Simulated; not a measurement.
# Zone-centre vibrations of MgH₂

MgH₂, trigonal, space group P3̄m1 (No. 164), with a = 2.967 Å and c = 4.185 Å. The modes were computed with LDA by linear response (a plane-wave cutoff of 420 eV and 9 × 9 × 8 k-points), at the computed lattice constants. Each line is drawn with a width of 10 cm⁻¹, chosen for the plot; the lines are those of transverse modes, and the longitudinal ones of polar modes lie higher.

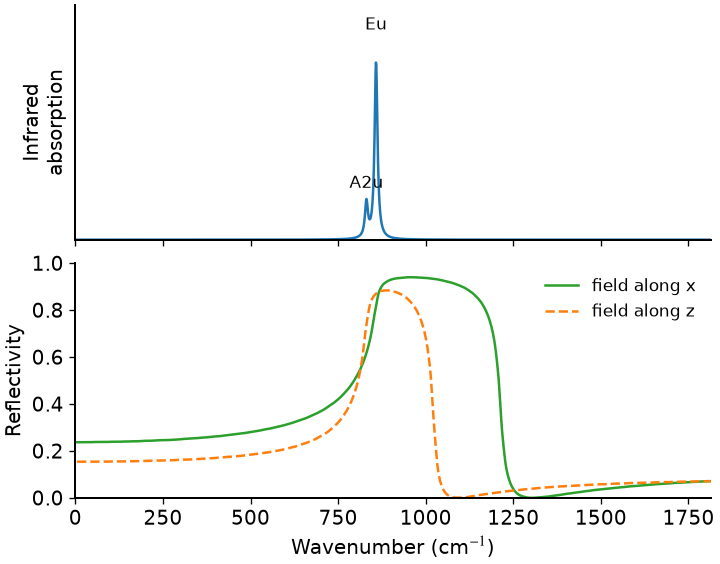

Of the 9 modes at the zone centre three are acoustic. The other 6 lie at four frequencies. In the infrared spectrum the Eu mode at 858.3 cm⁻¹ stands out. With the field along x more than 80 % of the light is reflected from about 855 to 1170 cm⁻¹: the reststrahlen band. The reflectivity treats each mode as an oscillator whose damping is assumed to be 2 % of its frequency. Away from the zone centre this structure has imaginary frequencies with LDA, so it isn't stable at this level.

| frequency (cm⁻¹) | modes | symmetry | infrared (strongest = 100) |
| --- | --- | --- | --- |
| 830.8 | 1 | A2u | 20 |
| 858.3 | 2 | Eu | 100 |
| 1037.6 | 1 | A1g | 0 |
| 1102.3 | 2 | Eg | 0 |

The structure was drawn up for calculations; no measured crystal of this kind stands behind it.

Measured cost: 9 s on 8 threads of Intel Xeon at 2.70GHz, shared host (DFPT phonons, LDA, MgH2, 3 atoms, k-mesh 9×9×8, cutoff 420 eV).
